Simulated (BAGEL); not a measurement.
# C4H9NO (dimethylacetamide): HF/STO-3G (density fitting with cc-pvqz-jkfit)

Aim: the energy change on altering one bond length of C4H9NO (dimethylacetamide) at HF/STO-3G (density fitting with cc-pvqz-jkfit), from 2 runs. 

The results are computed with BAGEL 1.2.2.

1 further run of the same task is left out (it didn't finish).

**1. The system as given**

C4H9NO: 15 atoms, total charge 0, spin state singlet. As SMILES, `CC(=O)N(C)C`. The shape is that of a PBE0-D4/def2-TZVP optimisation. This is one conformer, not always the lowest.

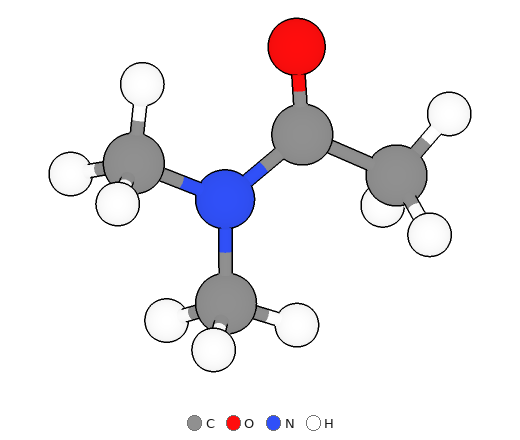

Viewed from a chosen angle; carbon grey, oxygen red, nitrogen blue, hydrogen white.

**2. The energy at HF/STO-3G (density fitting with cc-pvqz-jkfit)**

job.json

```json
{ "bagel": [

{
  "title": "molecule",
  "basis": "sto-3g",
  "df_basis": "cc-pvqz-jkfit",
  "angstrom": true,
  "geometry": [
    { "atom": "C", "xyz": [    0.037710,   -0.816600,    1.838930 ] },
    { "atom": "C", "xyz": [    0.749310,   -0.602340,    0.523060 ] },
    { "atom": "O", "xyz": [    1.855480,   -1.074700,    0.332620 ] },
    { "atom": "N", "xyz": [    0.105730,    0.133160,   -0.427340 ] },
    { "atom": "C", "xyz": [    0.747930,    0.362400,   -1.697140 ] },
    { "atom": "C", "xyz": [   -1.198020,    0.720150,   -0.277750 ] },
    { "atom": "H", "xyz": [    0.694270,   -1.415630,    2.464720 ] },
    { "atom": "H", "xyz": [   -0.908610,   -1.346310,    1.707190 ] },
    { "atom": "H", "xyz": [   -0.172530,    0.127980,    2.345820 ] },
    { "atom": "H", "xyz": [    1.720400,   -0.123270,   -1.686820 ] },
    { "atom": "H", "xyz": [    0.144230,   -0.048170,   -2.513750 ] },
    { "atom": "H", "xyz": [    0.877850,    1.435490,   -1.874130 ] },
    { "atom": "H", "xyz": [   -1.619020,    0.506000,    0.700100 ] },
    { "atom": "H", "xyz": [   -1.148400,    1.808690,   -0.397360 ] },
    { "atom": "H", "xyz": [   -1.886330,    0.333180,   -1.038140 ] }
  ]
},
{
  "title": "hf"
},
{
  "title": "print",
  "file": "orbitals.molden",
  "orbitals": true
}

]}
```

Command:

```
$ BAGEL_NUM_THREADS=1 BAGEL job.json > job.out
```

Output:

```text
* using 1 threads per process

  ===============================================================
  ===============================================================

  *** Geometry ***

  { "atom" : "C", "xyz" : [      0.071262,     -1.543150,      3.475074 ] },
  { "atom" : "C", "xyz" : [      1.415991,     -1.138258,      0.988440 ] },
  { "atom" : "O", "xyz" : [      3.506349,     -2.030889,      0.628561 ] },
  { "atom" : "N", "xyz" : [      0.199801,      0.251636,     -0.807556 ] },
  { "atom" : "C", "xyz" : [      1.413383,      0.684837,     -3.207130 ] },
  { "atom" : "C", "xyz" : [     -2.263930,      1.360886,     -0.524871 ] },
  { "atom" : "H", "xyz" : [      1.311980,     -2.675153,      4.657646 ] },
  { "atom" : "H", "xyz" : [     -1.717024,     -2.544157,      3.226122 ] },
  { "atom" : "H", "xyz" : [     -0.326034,      0.241847,      4.432957 ] },
  { "atom" : "H", "xyz" : [      3.251085,     -0.232947,     -3.187628 ] },
  { "atom" : "H", "xyz" : [      0.272555,     -0.091028,     -4.750299 ] },
  { "atom" : "H", "xyz" : [      1.658896,      2.712683,     -3.541592 ] },
  { "atom" : "H", "xyz" : [     -3.059504,      0.956201,      1.322997 ] },
  { "atom" : "H", "xyz" : [     -2.170161,      3.417929,     -0.750902 ] },
  { "atom" : "H", "xyz" : [     -3.564647,      0.629619,     -1.961800 ] },

  Number of auxiliary basis functions:     1095

  Since a DF basis is specified, we compute 2- and 3-index integrals:
    o Being stored without compression. Storage requirement is 0.013 GB

  Number of basis functions:       39
  Number of electrons      :       48

    * METHOD: MOLECULE                             3.31

  *** RHF ***

  === Nuclear Repulsion ===
   251.9754182574

      * DIIS with orbital gradients will be used.

  === RHF iteration (sto-3g) ===
      0       -282.25630042          0.01761667           0.22
      1       -282.36071235          0.01322285           0.19
      2       -282.42611278          0.00138180           0.20
      3       -282.42819680          0.00050163           0.19
      4       -282.42850933          0.00019441           0.19
      5       -282.42856932          0.00005481           0.19
      6       -282.42857233          0.00001362           0.19
      7       -282.42857251          0.00000456           0.20
      8       -282.42857253          0.00000085           0.19
      9       -282.42857253          0.00000033           0.20
     10       -282.42857253          0.00000013           0.19
     11       -282.42857253          0.00000004           0.20
     12       -282.42857253          0.00000002           0.21
     13       -282.42857253          0.00000000           0.19
    * SCF iteration converged.

    * Permanent dipole moment:
           (    0.930369,    -0.474021,     0.017839) a.u.

    * METHOD: HF                                   3.20

    * METHOD: PRINT                                0.02

  ===============================================================
```

It took 7.2 s on 1 thread of AMD EPYC, shared host; peak memory 0.13 GiB.

**3. The distorted shape**

job.json

```json
{ "bagel" : [

{
  "title" : "molecule",
  "basis" : "sto-3g",
  "df_basis" : "cc-pvqz-jkfit",
  "angstrom" : true,
  "geometry" : [
    { "atom" : "C", "xyz" : [       0.552561,      -1.404985,       2.599231 ] },
    { "atom" : "C", "xyz" : [       1.264161,      -1.190725,       1.283361 ] },
    { "atom" : "O", "xyz" : [       2.370331,      -1.663085,       1.092921 ] },
    { "atom" : "N", "xyz" : [       0.105730,       0.133160,      -0.427340 ] },
    { "atom" : "C", "xyz" : [       0.747930,       0.362400,      -1.697140 ] },
    { "atom" : "C", "xyz" : [      -1.198020,       0.720150,      -0.277750 ] },
    { "atom" : "H", "xyz" : [       1.209121,      -2.004015,       3.225021 ] },
    { "atom" : "H", "xyz" : [      -0.393759,      -1.934695,       2.467491 ] },
    { "atom" : "H", "xyz" : [       0.342321,      -0.460405,       3.106121 ] },
    { "atom" : "H", "xyz" : [       1.720400,      -0.123270,      -1.686820 ] },
    { "atom" : "H", "xyz" : [       0.144230,      -0.048170,      -2.513750 ] },
    { "atom" : "H", "xyz" : [       0.877850,       1.435490,      -1.874130 ] },
    { "atom" : "H", "xyz" : [      -1.619020,       0.506000,       0.700100 ] },
    { "atom" : "H", "xyz" : [      -1.148400,       1.808690,      -0.397360 ] },
    { "atom" : "H", "xyz" : [      -1.886330,       0.333180,      -1.038140 ] }
  ]
},

{ "title" : "hf" },

{ "title" : "print", "file" : "orbitals.molden", "orbitals" : true }

]}
```

Command:

```
$ BAGEL_NUM_THREADS=1 BAGEL job.json > job.out
```

Output:

```text
* using 1 threads per process

  ===============================================================
  ===============================================================

  *** Geometry ***

  { "atom" : "C", "xyz" : [      1.044189,     -2.655037,      4.911835 ] },
  { "atom" : "C", "xyz" : [      2.388918,     -2.250144,      2.425201 ] },
  { "atom" : "O", "xyz" : [      4.479276,     -3.142775,      2.065321 ] },
  { "atom" : "N", "xyz" : [      0.199801,      0.251636,     -0.807556 ] },
  { "atom" : "C", "xyz" : [      1.413383,      0.684837,     -3.207130 ] },
  { "atom" : "C", "xyz" : [     -2.263930,      1.360886,     -0.524871 ] },
  { "atom" : "H", "xyz" : [      2.284908,     -3.787040,      6.094406 ] },
  { "atom" : "H", "xyz" : [     -0.744097,     -3.656044,      4.662882 ] },
  { "atom" : "H", "xyz" : [      0.646893,     -0.870039,      5.869718 ] },
  { "atom" : "H", "xyz" : [      3.251085,     -0.232947,     -3.187628 ] },
  { "atom" : "H", "xyz" : [      0.272555,     -0.091028,     -4.750299 ] },
  { "atom" : "H", "xyz" : [      1.658896,      2.712683,     -3.541592 ] },
  { "atom" : "H", "xyz" : [     -3.059504,      0.956201,      1.322997 ] },
  { "atom" : "H", "xyz" : [     -2.170161,      3.417929,     -0.750902 ] },
  { "atom" : "H", "xyz" : [     -3.564647,      0.629619,     -1.961800 ] },

  Number of auxiliary basis functions:     1095

  Since a DF basis is specified, we compute 2- and 3-index integrals:
    o Being stored without compression. Storage requirement is 0.013 GB

  Number of basis functions:       39
  Number of electrons      :       48

    * METHOD: MOLECULE                             3.12

  *** RHF ***

  === Nuclear Repulsion ===
   220.0213068063

      * DIIS with orbital gradients will be used.

  === RHF iteration (sto-3g) ===
      0       -281.92055141          0.02277996           0.20
      1       -281.92205124          0.02519743           0.21
      2       -282.16431901          0.00422904           0.20
      3       -282.17471001          0.00244154           0.21
      4       -282.17849046          0.00084484           0.21
      5       -282.17950970          0.00042364           0.19
      6       -282.17970165          0.00017475           0.22
      7       -282.17973972          0.00007949           0.20
      8       -282.17974778          0.00002434           0.19
      9       -282.17974820          0.00000942           0.19
     10       -282.17974830          0.00000352           0.19
     11       -282.17974831          0.00000090           0.19
     12       -282.17974831          0.00000047           0.19
     13       -282.17974831          0.00000031           0.19
     14       -282.17974831          0.00000020           0.19
     15       -282.17974831          0.00000016           0.19
     16       -282.17974831          0.00000010           0.19
     17       -282.17974831          0.00000005           0.19
     18       -282.17974831          0.00000002           0.19
     19       -282.17974831          0.00000001           0.19
    * SCF iteration converged.

    * Permanent dipole moment:
           (    0.183441,     0.366469,    -1.054813) a.u.

    * METHOD: HF                                   4.36

    * METHOD: PRINT                                0.01

  ===============================================================
```

Run time: 8.1 s. Hardware: 1 thread of AMD EPYC, shared host; peak memory 0.13 GiB.

**4. Outcome**

Level: HF/STO-3G (density fitting with cc-pvqz-jkfit).

| quantity | value |
| --- | --- |
| first shape: total energy | -282.42857 Eh |
| first shape: dipole moment | 2.65 D |
| first shape: HOMO energy | -7.30 eV |
| first shape: LUMO energy | 9.14 eV |
| first shape: HOMO–LUMO gap | 16.43 eV |
| distorted shape: total energy | -282.17975 Eh |
| distorted shape: dipole moment | 2.88 D |
| distorted shape: HOMO energy | -5.62 eV |
| distorted shape: LUMO energy | 3.40 eV |
| distorted shape: HOMO–LUMO gap | 9.02 eV |
| energy change with the C2–N4 bond stretched from 1.363 to 2.454 Å | 6.771 eV |

What this shows: One bond (distorted shape) is far stretched, which a spin-restricted single reference describes badly; a broken-symmetry solution may lie lower. With the C2–N4 bond stretched from 1.363 to 2.454 Å the energy rises by 6.77 eV (156 kcal/mol). The first shape isn't relaxed at this level, so the change isn't measured from a minimum. A restricted reference can't describe the breaking bond well at this length. The minimal basis adds a large error of its own.
